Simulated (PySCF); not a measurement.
# One shape, several levels: MgO (magnesium oxide)

We compute a comparison of 3 runs (MP2/STO-3G, CISD/STO-3G, CCSD(T)/STO-3G) of MgO (magnesium oxide). 

The results are computed with PySCF 2.14.0.

7 further runs of the same task are left out: 7 set aside as unsound or not needed.

## 1. The molecule

MgO: 2 atoms, total charge 0, spin state singlet. SMILES: `[O]=[Mg]`. The O1–Mg2 distance was set to 2.463 Å, away from the relaxed value.

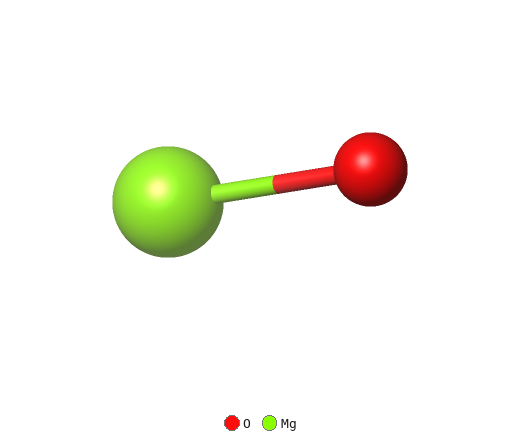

The structure, seen from a chosen angle (oxygen red, magnesium green).

## 2. A single-point energy at MP2/STO-3G (run 1)

Contents of job.py:

```python
from pyscf import gto, scf, mp

molecule = gto.Mole()
molecule.atom = [
    ('O', (0.000000, 0.000000, -0.821030)),
    ('Mg', (0.000000, 0.000000, 1.641970)),
]
molecule.max_memory = 1860
molecule.verbose = 3
molecule.basis = 'sto-3g'
molecule.charge = 0
molecule.spin = 0
molecule.build()

calc0 = scf.RHF(molecule)
calc0.conv_tol = 1e-10
calc0.kernel()
if not calc0.converged:
    calc0 = calc0.newton().run(calc0.mo_coeff, calc0.mo_occ)

pt = mp.MP2(calc0, frozen=2).run()
e_tot = pt.e_tot
print('E = %.10f Eh' % e_tot)
```

Run with:

```console
$ OMP_NUM_THREADS=1 python job.py
```

Standard output:

```text
converged SCF energy = -270.706706905509
E(RMP2) = -270.764280302894  E_corr = -0.0575733973849884
E(SCS-RMP2) = -270.770359577426  E_corr = -0.0636526719172026
E = -270.7642803029 Eh
```

Run time: 0.86 s. Hardware: 1 thread of Intel Xeon Platinum 8259CL at 2.50GHz (Skylake/Cascade Lake), shared host; peak memory 0.12 GiB.

## 3. The energy at CISD/STO-3G (run 2)

Contents of job.py:

```python
from pyscf import gto, scf, ci

mol = gto.M(
    atom=[
    ('O', (0.000000, 0.000000, -0.821030)),
    ('Mg', (0.000000, 0.000000, 1.641970)),
],
    max_memory=1860,
    verbose=3,
    basis='sto-3g',
)

calc0 = scf.RHF(mol)
calc0.conv_tol = 1e-10
calc0.kernel()
if not calc0.converged:
    calc0 = calc0.newton().run(calc0.mo_coeff, calc0.mo_occ)

cisd = ci.CISD(calc0, frozen=2)
cisd.kernel()
energy = cisd.e_tot
print('E(%s) = %.9f' % ('CISD', energy))
```

Run with:

```console
$ OMP_NUM_THREADS=1 python job.py
```

Standard output:

```text
converged SCF energy = -270.706706905509
E(RCISD) = -270.7875999877824  E_corr = -0.08089308227346205
E(CISD) = -270.787599988
```

It took 0.87 s on 1 thread of Intel Xeon Platinum 8259CL at 2.50GHz (Skylake/Cascade Lake), shared host; peak memory 0.1 GiB.

## 4. A single-point energy at CCSD(T)/STO-3G (run 3)

Contents of calc.py:

```python
from pyscf import gto, cc

mol = gto.M(
    atom='''
O      0.000000     0.000000    -1.551522
Mg     0.000000     0.000000     3.102874
''',
    verbose=3,
    max_memory=1860,
    unit='bohr',
    basis='sto-3g',
)

mf = mol.RHF()
mf.conv_tol = 1e-10
mf.kernel()
if not mf.converged:
    mf = mf.newton().run(mf.mo_coeff, mf.mo_occ)

mycc = cc.CCSD(mf, frozen=2)
mycc.kernel()
e_t = mycc.ccsd_t()
etot = mycc.e_tot + e_t
print('E = %.10f Eh' % etot)
```

Run with:

```console
$ OMP_NUM_THREADS=1 python calc.py
```

Standard output:

```text
converged SCF energy = -270.706706881514
E(CCSD) = -270.7924700411475  E_corr = -0.0857631596332353
CCSD(T) correction = -0.0017773799994419
E = -270.7942474211 Eh
```

Run time: 1 s. Hardware: 1 thread of Intel Xeon Platinum 8259CL at 2.50GHz (Skylake/Cascade Lake), shared host; peak memory 0.12 GiB.

## 5. The series

```csv
run,level,energy (Eh),dipole moment (D) of the reference,HOMO energy (eV),LUMO energy (eV),wall time
1,MP2/STO-3G,-270.764280,3.11,-2.38,7.84,0.86 s
2,CISD/STO-3G,-270.787600,3.11,-2.38,7.84,0.87 s
3,CCSD(T)/STO-3G,-270.794247,3.11,-2.38,7.84,1 s
```

## 6. Results

| quantity | value |
| --- | --- |
| run 3: total energy | -270.79425 Eh |
| run 3: dipole moment (Hartree–Fock density) | 3.11 D |
| run 3: HOMO energy (Hartree–Fock orbitals) | -2.38 eV |
| run 3: LUMO energy (Hartree–Fock orbitals) | 7.84 eV |
| run 3: HOMO–LUMO gap (Hartree–Fock orbitals) | 10.21 eV |
| run 3: correlation energy (2 core orbitals frozen) | -87.5 mEh |
| run 3: (T) correction | -1.78 mEh |
| run 3: T1 diagnostic | 0.014 |

In runs 1, 2, 3 the basis is minimal, so the values are rough. All runs together took 2.8 s, the longest 1 s.
